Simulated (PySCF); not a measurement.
# One shape, several levels: BH3 (SMILES B)

Aim: a comparison of 6 runs (B2PLYP/6-31G*, B3LYP/6-31G*, r2SCAN/6-31G*, wB97X-V/6-31G*, NEVPT2(2,2)/6-31G*, NEVPT2(6,7)/6-31G*) of BH3. The job is set up through a Python script.

The calculation is run with PySCF 2.14.0.

### Step 1. The molecule

BH3 has 4 atoms, charge 0, and is taken as a singlet. As SMILES, `B`. Geometry: relaxed at PBE0-D4/def2-TZVP.

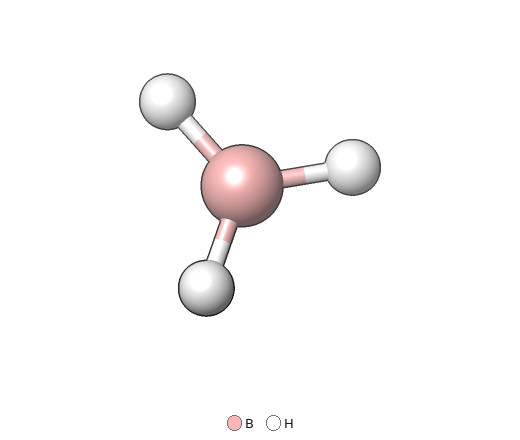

The structure, seen from a chosen angle (boron pink, hydrogen white).

### Step 2. A single-point energy at B2PLYP/6-31G(d) (spherical functions) (run 1)

File job.py:

```python
from pyscf import gto, dft, mp

system = gto.M(
    atom='''
B      0.013900    -0.015100    -0.005100
H      0.982200     0.381700     0.568800
H     -0.276200    -1.171800     0.043000
H     -0.664400     0.744900    -0.626900
''',
    spin=0,
    basis='6-31g*',
    charge=0,
    verbose=4,
    max_memory=1860,
)

mf = dft.RKS(system, xc='0.53*HF + 0.47*B88, 0.73*LYP')
mf.grids.level = 5
mf.conv_tol = 1e-10
mf.kernel()
if not mf.converged:
    mf = mf.newton().run(mf.mo_coeff, mf.mo_occ)

pt = mp.MP2(mf, frozen=1).run()
etot = mf.e_tot + 0.27 * pt.e_corr
print('PT2 part  %.8f' % (0.27 * pt.e_corr))
print('Final energy', etot)
```

The run is started by

```
$ OMP_NUM_THREADS=1 python job.py
```

The log of the run:

```text
PySCF version 2.14.0

[... 68 lines left out ...]
converged SCF energy = -26.5328212026329
[... 1 line left out ...]
******** <class 'pyscf.mp.mp2.RMP2'> ********
nocc = 3, nmo = 19
frozen orbitals 1
E(RMP2) = -26.6234760956267  E_corr = -0.0906548929938448
E(SCS-RMP2) = -26.6324936639621  E_corr = -0.0996724613291815
E_corr(same-spin) = -0.0105154733808834
E_corr(oppo-spin) = -0.0801394196129614
PT2 part  -0.02447682
Final energy -26.557298023741232
```

Wall time 0.84 s (1 thread of AMD EPYC 9R45 (Zen 5), shared host); peak memory 0.18 GiB.

### Step 3. The energy at B3LYP/6-31G(d) (spherical functions) (run 2)

File input.xyz:

```xyz
4

B      0.013900    -0.015100    -0.005100
H      0.982200     0.381700     0.568800
H     -0.276200    -1.171800     0.043000
H     -0.664400     0.744900    -0.626900
```

File calc.py:

```python
from pyscf import gto, dft

system = gto.Mole()
system.atom = 'input.xyz'
system.verbose = 3
system.max_memory = 1860
system.basis = '6-31g*'
system.build()

ks = dft.RKS(system)
ks.xc = 'b3lyp'
ks.grids.level = 5
ks.conv_tol = 1e-10
ks.kernel()
if not ks.converged:
    ks = ks.newton().run(ks.mo_coeff, ks.mo_occ)

e_tot = ks.e_tot
print('E(%s) = %.9f' % ('B3LYP', e_tot))
```

The run is started by

```
$ OMP_NUM_THREADS=1 python calc.py
```

The log of the run:

```text
converged SCF energy = -26.6124080066311
E(B3LYP) = -26.612408007
```

It took 0.82 s on 1 thread of AMD EPYC 9R45 (Zen 5), shared host; peak memory 0.18 GiB.

Runs 3 to 5 aren't shown in full; the table further down has their settings and results.

### Step 4. A single-point energy at NEVPT2(6,7)/6-31G(d) (spherical functions) (run 6)

File mol.xyz:

```xyz
4
BH3
B      0.013900    -0.015100    -0.005100
H      0.982200     0.381700     0.568800
H     -0.276200    -1.171800     0.043000
H     -0.664400     0.744900    -0.626900
```

File input.py:

```python
import numpy
from pyscf import gto, scf, mp, mcscf, mrpt

molecule = gto.Mole()
molecule.atom = 'mol.xyz'
molecule.charge = 0
molecule.basis = '6-31g*'
molecule.max_memory = 1860
molecule.spin = 0
molecule.verbose = 4
molecule.build()

myscf = scf.RHF(molecule)
myscf.conv_tol = 1e-10
myscf.kernel()
if not myscf.converged:
    myscf = myscf.newton().run(myscf.mo_coeff, myscf.mo_occ)

pt = mp.MP2(scf.addons.convert_to_uhf(myscf)).run()
noons, natorbs = mcscf.addons.make_natural_orbitals(pt)
print('natural occupations', numpy.round(noons[:40], 4))
cas = mcscf.CASSCF(myscf, 7, 6)
cas.fix_spin_(ss=0.0)
cas.natorb = True
cas.kernel(natorbs)
e_pt2 = mrpt.NEVPT(cas).kernel()
e_final = cas.e_tot + e_pt2
print('Final energy', e_final)
```

The run is started by

```
$ OMP_NUM_THREADS=1 python input.py
```

The log of the run:

```text
PySCF version 2.14.0

[... 52 lines left out ...]
converged SCF energy = -26.3892975198216
[... 34 lines left out ...]
sorting_mo_energy = False
[... 20 lines left out ...]
1-step CASSCF converged in   3 macro ( 20 JK   7 micro) steps
[... 3 lines left out ...]
Natural orbital (expansion on meta-Lowdin AOs) in CAS space
[... 26 lines left out ...]
CASSCF energy = -26.4378099774693
[... 7 lines left out ...]
Natural orbital (expansion on meta-Lowdin AOs) in CAS space
[... 34 lines left out ...]
Nevpt2 Energy = -0.035126032709384
Final energy -26.472936010178667
```

It took 0.64 s on 1 thread of AMD EPYC 9R45 (Zen 5), shared host; peak memory 0.12 GiB.

### Step 5. All runs side by side

```csv
run,level,frozen core orbitals,nlc grid,energy (Eh),dipole moment (D) of the reference,HOMO energy (eV),LUMO energy (eV),wall time
1,B2PLYP/6-31G* (spherical functions),1,–,-26.557298,0.00,-11.20,-0.03,0.84 s
2,B3LYP/6-31G* (spherical functions),–,–,-26.612408,0.00,-9.57,-1.78,0.82 s
3,r2SCAN/6-31G* (spherical functions),–,–,-26.574348,0.00,-8.71,-2.22,1 s
4,wB97X-V/6-31G* (spherical functions),–,1,-26.594965,0.00,-12.38,0.88,4.2 s
5,"NEVPT2(2,2)/6-31G* (spherical functions)",–,–,-26.466009,0.00,-13.50,2.41,0.46 s
6,"NEVPT2(6,7)/6-31G* (spherical functions)",–,–,-26.472936,0.00,-13.50,2.41,0.64 s
```

### Step 6. Results

| quantity | value |
| --- | --- |
| run 6: total energy | -26.47294 Eh |
| run 6: dipole moment (Hartree–Fock density) | 0.00 D |
| run 6: HOMO energy (Hartree–Fock orbitals) | -13.50 eV |
| run 6: LUMO energy (Hartree–Fock orbitals) | 2.41 eV |
| run 6: HOMO–LUMO gap (Hartree–Fock orbitals) | 15.91 eV |

**Reading.** Over runs 1, 2, 3, 4 the HOMO–LUMO gap runs from 6.49 eV (r2SCAN/6-31G*) to 13.26 eV (wB97X-V/6-31G*). Totals of different functionals can't be ranked against each other. All runs together took 8 s, the longest 4.2 s.
